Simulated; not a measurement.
```xyz
8

Ge   -0.6041   -1.1108   -0.2706
O     1.0094    1.4388    0.9481
H    -1.3049   -2.3046   -0.9327
H     0.5606   -1.5487    0.6143
H    -1.6027   -0.1986    0.4412
H     1.1607    1.4363   -0.0028
Cl    0.2348    0.0269   -1.9221
H     0.5464    2.2607    1.1244
```

The product side of a reaction path; geometry: PBE0-D4/def2-TZVP.

These are results of RKS PBE0-D4/def2-TZVPP, not measurements.

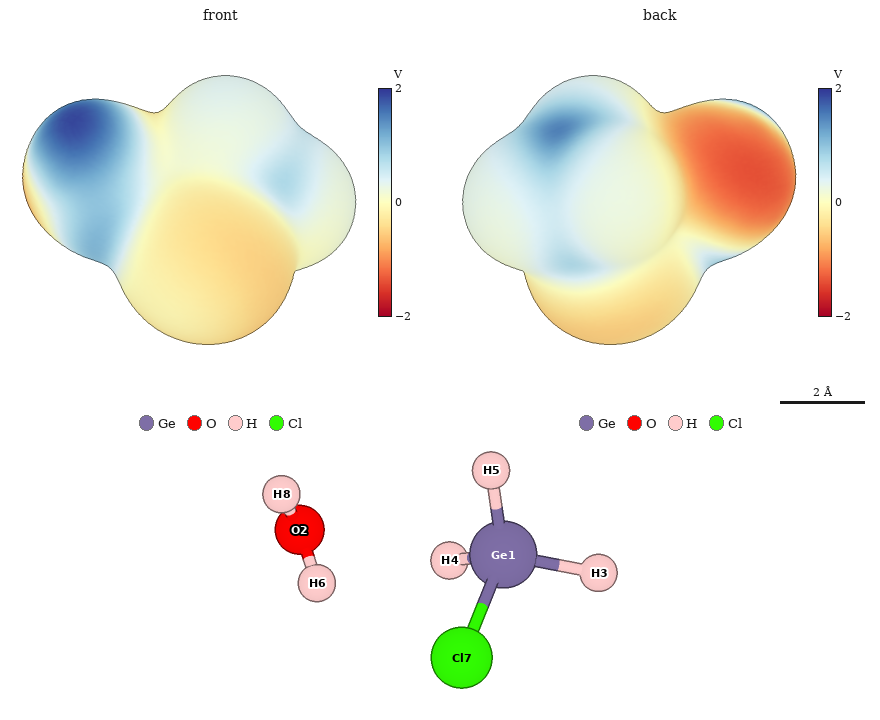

ClGeH$_{3}$···H$_{2}$O. The electrostatic potential painted on the density surface at 0.001 e/bohr³, seen from the front and from behind; the colour scale runs from red (negative) to blue (positive). The bare structure is drawn below in the same view.

Question: Where is the surface potential most negative and most positive?

Answer: The most negative region (about −1.4 V) lies over O2, the most positive (about +1.8 V) over H8. O2 is a likely acceptor of a hydrogen bond.

Cost: a run of the PBE0-D4/def2-TZVPP calculation behind this (8 atoms in its input) needed 1.9 s of wall time on 4 threads of Arm Neoverse V1. The host was shared, so the time is rough. The program was a development build.
